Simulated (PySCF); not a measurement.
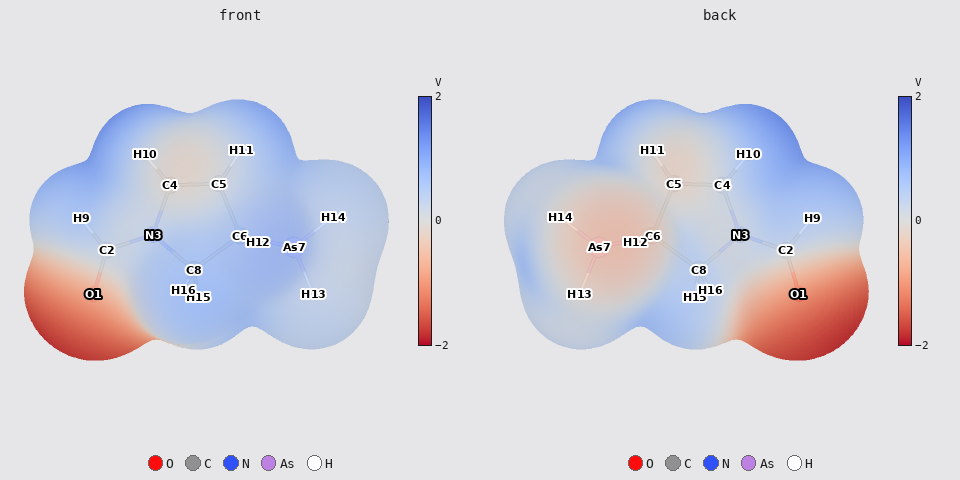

The picture shows: C₅H₈AsNO (SMILES O=CN1C=C[C@H]([AsH2])C1). The molecular electrostatic potential painted on the density surface at 0.001 e/bohr³, seen from the front and from behind; the colour scale runs from red (negative) to blue (positive).

Geometry: GFN2-xTB.

Method: PySCF, wB97X-D/def2-SVPD, SCF density, gas phase.

```yaml
atoms:
  - { symbol: O, position_ang: [-2.9379, -1.3844, -0.5221] }
  - { symbol: C, position_ang: [-2.5444, -0.2513, -0.3717] }
  - { symbol: N, position_ang: [-1.2821, 0.0803, -0.0506] }
  - { symbol: C, position_ang: [-0.7614, 1.3518, 0.1508] }
  - { symbol: C, position_ang: [0.5385, 1.3116, 0.4264] }
  - { symbol: C, position_ang: [1.0464, -0.0932, 0.3839] }
  - { symbol: As, position_ang: [2.3806, -0.3293, -1.1191] }
  - { symbol: C, position_ang: [-0.2342, -0.9137, 0.1648] }
  - { symbol: H, position_ang: [-3.1939, 0.6359, -0.4888] }
  - { symbol: H, position_ang: [-1.4136, 2.2041, 0.0841] }
  - { symbol: H, position_ang: [1.1750, 2.1543, 0.6273] }
  - { symbol: H, position_ang: [1.5462, -0.3630, 1.3188] }
  - { symbol: H, position_ang: [2.8714, -1.6479, -0.5867] }
  - { symbol: H, position_ang: [3.4814, 0.3597, -0.3578] }
  - { symbol: H, position_ang: [-0.1865, -1.5789, -0.7054] }
  - { symbol: H, position_ang: [-0.4930, -1.5272, 1.0347] }
```

Which sites attract a positive test charge, and which a negative one?

Answer. A positive charge is drawn to the negative regions and a negative charge to the positive ones. The most negative region (about −1.8 V) lies over O1, the most positive (about +1.2 V) over H10. O1 is a likely acceptor of a hydrogen bond.

How polar is the molecule by this calculation?

Answer. Its dipole moment is 3.79 D.

The TDDFT wB97X-D/def2-SVPD run behind this (16 atoms in its input) took 2.6 min of wall time on one thread of Arm Neoverse N1, with a peak memory of 1.1 GiB. The host was shared with other jobs.
